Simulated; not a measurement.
Single-point calculation of NaCuP

The run: single-point calculation of NaCuP (6 atoms in the cell). Method and program: DFT, PBE, plane waves, PAW.

The structure was made by a generator, so it may or may not be a known phase. The run did not end well. Figures and captions count atoms from 1; the log counts them from 0 in places.

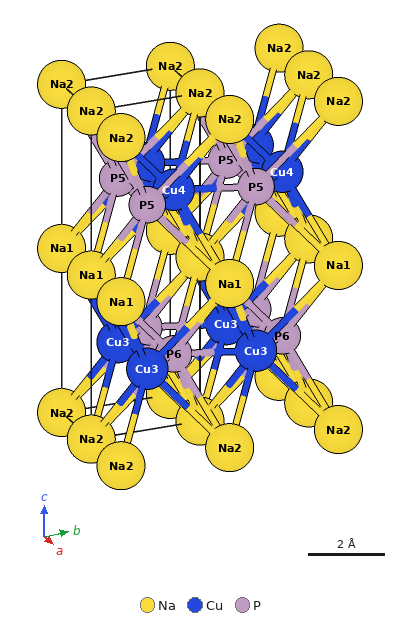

Fig. 1: The input geometry (ball-and-stick view of the cell of the calculation, repeated 2 × 2 × 1, seen slightly off an axis; atoms are numbered from 1 in the order of the input). Near neighbours in the crystal (not all of them lie inside the picture): Na has 6 Cu at 3.15 Å and 6 P at 3.15 Å; Cu has 6 Na at 3.15 Å and 3 P at 2.24 Å; P has 3 Cu at 2.24 Å and 6 Na at 3.15 Å.

**Input**
```yaml
crystal:
  lattice:
    - [3.8731400131, 2.89e-08, 0.0]
    - [-1.9365700316, 3.3542376293, 0.0]
    - [0.0, 0.0, 8.8765055031]
  atoms:
    - { symbol: Na, position: [0.0, 0.0, 0.5], spin: 0.5 }
    - { symbol: Na, position: [0.0, 0.0, 0.0], spin: -0.5 }
    - { symbol: Cu, position: [0.6666666667, 0.3333333333, 0.25], spin: 2.0 }
    - { symbol: Cu, position: [0.3333333333, 0.6666666667, 0.75], spin: -1.0 }
    - { symbol: P, position: [0.6666666667, 0.3333333333, 0.75], spin: -1.0 }
    - { symbol: P, position: [0.3333333333, 0.6666666667, 0.25], spin: -4.0 }
basis:
  ecutwfc: 420
kpoints:
  mp_grid: { grid: [12, 12, 4], shift: [0.5, 0.5, 0.5] }
hamiltonian:
  xc: pbe
scf:
  occupations: { method: fermi_dirac, width: 0.15 }
output:
  forces: true
  eigenvalues: true
  stress: true
magnetization:
  spin_polarized: true
```

Hardware: 4 threads of Arm Neoverse V1, 24 GiB of memory available, shared host.

Launched with:
```bash
dft run input.yaml --threads 4 --pin off --max-ram 8192MiB --backend cpu --events-out ev --progress --plain --runs-dir out
```

**Output**
```
Warning: crystal.symmetry: narrowed to the stabiliser of the k-point mesh — unitary ops 6 → 2; excluded 4 operations that carry a point of the 12×12×4 mesh (shift [0.5, 0.5, 0.5]) off the mesh (the run samples exactly the mesh kpoints.mp_grid names, as under crystal.symmetry.detect: false, and its converged state has the mesh's symmetry, not the crystal's; ε∞, the Born charges and the force constants of a linear response (`dielectric:` by the response, `phonons.method: dfpt`) are averaged over those of the crystal's operations that the state keeps within a tolerance, where `mesh_tensors`, `unaveraged_element` or `gamma_mean_max_change_ev_ang2` stands beside them; a row that `dielectric.field_direction` solves alone is averaged likewise, with nothing beside; a Γ-centred mesh of equal divisions is mapped onto itself by every operation and keeps the whole group, as does a half-shifted one under kpoints.further_shifts: images)
band count auto-derived: 46 (N_el = 66.0; filled up to band 33; 45 by the electrons, moments and atoms)
Engine: dft, aarch64-unknown-linux-gnu
Pseudopotentials: kind: paw
Pseudopotential: Na, paw, valence charge 9, recommended cutoff 420 eV (normal), Na.paw
Pseudopotential: Cu, paw, valence charge 19, recommended cutoff 420 eV (normal), Cu.paw
Pseudopotential: P, paw, valence charge 5, recommended cutoff 420 eV (normal), P.paw
Functional definition: PBE
  parameter kappa = 0.804
  parameter beta = 0.06672455060314922
  exchange = pbe_x(kappa = kappa, mu = beta*pi^2/3)
  correlation = pbe_c(beta = beta)
Crystal: 6 atoms, lattice volume = 115.319 Å³
Basis set: ecut = 420 eV, 2273 PW (Γ), exchange–correlation on 54×54×120 points (8 copies of the dense FFT grid, shifted against one another)
Bands: 46, of which v1, the nominal top of the filled ones, is band 33 counted from 1 (32 counted from 0)
Symmetry: 2 space group operations
k-points: 156 of 576 (time reversal used)
Non-local potential: Na, projectors of the file, l = 0: 3, l = 1: 2, l = 2: 1
Non-local potential: Cu, projectors of the file, l = 0: 3, l = 1: 2, l = 2: 3, l = 3: 1
Non-local potential: P, projectors of the file, l = 0: 2, l = 1: 2, l = 2: 2
PAW form: soft (Blöchl's): semilocal exchange-correlation on the pseudo side does not see the compensation charge
PAW one-centre angular grid: Na, 110 points (default); XC on 64 Gauss nodes
PAW one-centre angular grid: Cu, 590 points (default); XC on 64 Gauss nodes
PAW one-centre angular grid: P, 110 points (default); XC on 64 Gauss nodes
Initial density: superposition of atomic densities (chi_scale 0.1, normalization cell, long waves kept (reshape's long-wave potential 0.00 eV rms))
Starting moments: Σ|m| = 9 μB on 6 of 6 sites
Initial wavefunctions: pseudopotential atomic-orbital guess
Functional: x = pbe(κ = 0.804, μ = 0.2195149727645171), c = pbe(β = 0.06672455060314922)
SCF iter   1: F=—  HF=-17738.313580 eV  |F-HF|=—  |Δ(HF+E_count)|=         —  Δρ=1.57e-1 (↑1.57e-1 ↓1.22e-1)  dr2=5.34e1  dr2_m=4.74e0  M=-0.297 μB ∫|m|=2.463 μB  β_m=0.30  ethr=3.10e-3  ⟨swp⟩=8.9  Hψ=66641  notcnv=0  defer=68
preconditioner: auto → Kerker (q_TF=auto, 2.486 Å⁻¹)  [metal: Δε(μ)=0.010 eV  Ē_g=8.501 eV  σ=0.150 eV  W_gap=0.02  n_scr=36 (ndim 8)  ℏωp=20.2 eV  f_vac=0.000  D(μ)=3.64/eV (n_scr^D=36)]
spin=Collinear: Kerker preconditioning applied to the charge; magnetization (m = ρ↑ − ρ↓) channel mixes plain (no charge-response kernel on spin).
SCF iter   2: F=—  HF=-17736.446106 eV  |F-HF|=—  |Δ(HF+E_count)|=    1.87e0  Δρ=1.14e-1 (↑7.43e-2 ↓1.14e-1)  dr2=4.34e0  dr2_m=7.60e0  M=-1.239 μB ∫|m|=1.594 μB  β_m=0.30  ethr=3.10e-3  ⟨swp⟩=3.2  Hψ=38502  notcnv=0  defer=696
SCF iter   3: F=—  HF=-17735.276981 eV  |F-HF|=—  |Δ(HF+E_count)|=    1.17e0  Δρ=6.10e-2 (↑6.10e-2 ↓5.75e-2)  dr2=8.45e-1  dr2_m=3.52e0  M=-0.823 μB ∫|m|=1.271 μB  β_m=0.30  ethr=3.10e-3  ⟨swp⟩=2.7  Hψ=30836  notcnv=0  defer=1104
SCF iter   4: F=—  HF=-17735.515017 eV  |F-HF|=—  |Δ(HF+E_count)|=   2.38e-1  Δρ=5.20e-2 (↑5.20e-2 ↓3.74e-2)  dr2=3.84e-1  dr2_m=2.07e0  M=-0.689 μB ∫|m|=1.018 μB  β_m=0.30  ethr=1.28e-3  ⟨swp⟩=2.0  Hψ=24202  notcnv=0  defer=1031
SCF iter   5: F=—  HF=-17735.753121 eV  |F-HF|=—  |Δ(HF+E_count)|=   2.38e-1  Δρ=3.60e-2 (↑3.26e-2 ↓3.60e-2)  dr2=9.28e-2  dr2_m=1.23e0  M=-0.638 μB ∫|m|=0.847 μB  β_m=0.30  ethr=5.82e-4  ⟨swp⟩=2.0  Hψ=20467  notcnv=0  defer=1031
SCF iter   6: F=—  HF=-17735.982010 eV  |F-HF|=—  |Δ(HF+E_count)|=   2.29e-1  Δρ=3.21e-2 (↑2.34e-2 ↓3.21e-2)  dr2=3.33e-1  dr2_m=7.27e-1  M=-0.584 μB ∫|m|=0.716 μB  β_m=0.30  ethr=1.41e-4  ⟨swp⟩=2.0  Hψ=24258  notcnv=0  defer=1063
Mixer restart at iter 6: flushing history
spin-set hold released at iteration 6 (site moments contracting): the magnetisation degrees of freedom join the quasi-Newton model from the next iteration; the mixer history was flushed
SCF iter   7: F=—  HF=-17736.056494 eV  |F-HF|=—  |Δ(HF+E_count)|=   7.45e-2  Δρ=2.04e-2 (↑2.04e-2 ↓1.89e-2)  dr2=2.00e-2  dr2_m=4.05e-1  M=-0.486 μB ∫|m|=0.590 μB  β_m=0.57  ethr=1.41e-4  ⟨swp⟩=2.0  Hψ=23479  notcnv=0  defer=1063
SCF iter   8: F=—  HF=-17736.307571 eV  |F-HF|=—  |Δ(HF+E_count)|=   2.51e-1  Δρ=2.00e-2 (↑1.27e-2 ↓2.00e-2)  dr2=7.49e-1  dr2_m=5.50e-2  M=-0.320 μB ∫|m|=0.364 μB  β_m=0.48  ethr=3.03e-5  ⟨swp⟩=3.0  Hψ=30935  notcnv=0  defer=1073
SCF iter   9: F=—  HF=-17736.199047 eV  |F-HF|=—  |Δ(HF+E_count)|=   1.09e-1  Δρ=3.18e-3 (↑3.18e-3 ↓1.87e-3)  dr2=1.51e-2  dr2_m=3.25e-3  M=-0.186 μB ∫|m|=0.222 μB  β_m=0.50  ethr=3.03e-5  ⟨swp⟩=2.6  Hψ=29077  notcnv=0  defer=1140
SCF iter  10: F=—  HF=-17736.201056 eV  |F-HF|=—  |Δ(HF+E_count)|=   2.01e-3  Δρ=2.49e-3 (↑1.66e-3 ↓2.49e-3)  dr2=1.14e-2  dr2_m=2.02e-3  M=-0.154 μB ∫|m|=0.186 μB  β_m=0.60  ethr=2.29e-5  ⟨swp⟩=2.0  Hψ=21205  notcnv=0  defer=1138
```

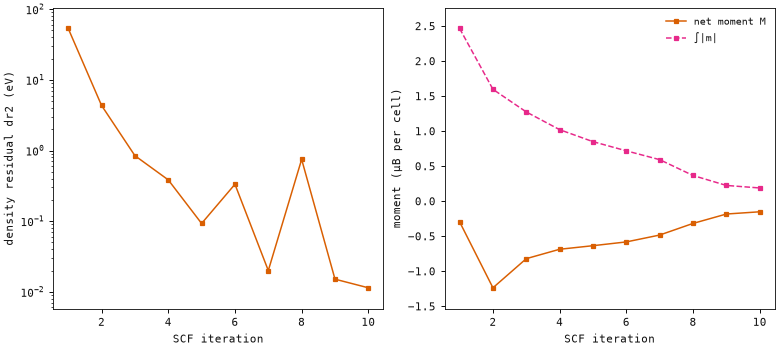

Fig. 2: Convergence of the self-consistent field: density residual dr2 and magnetic moment against the SCF iteration. The run ended after 10 iterations. The net moment doesn't settle. Over the last steps it still swings between −0.6 and −0.2 μB per cell.

```
Error: SIGTERM received: cancelled by the caller after 10 completed SCF iterations
```

**Outcome**

```csv
quantity,value
outcome,stopped at the time limit
space group (tolerance 0.01 Å),P6₃/mmc (194)
wall time,48 s (CPU time 2.9 min)
peak memory,1.2 GiB
```

**Diagnosis**

Settings chosen away from the usual ones: magnetization set to {"spin_polarized": true}; kpoints.mp_grid.shift set to [0.5, 0.5, 0.5]. The run was cut off by its time limit, so the output is incomplete. Warnings of the run: the k-point mesh lowers the symmetry that the run can use.
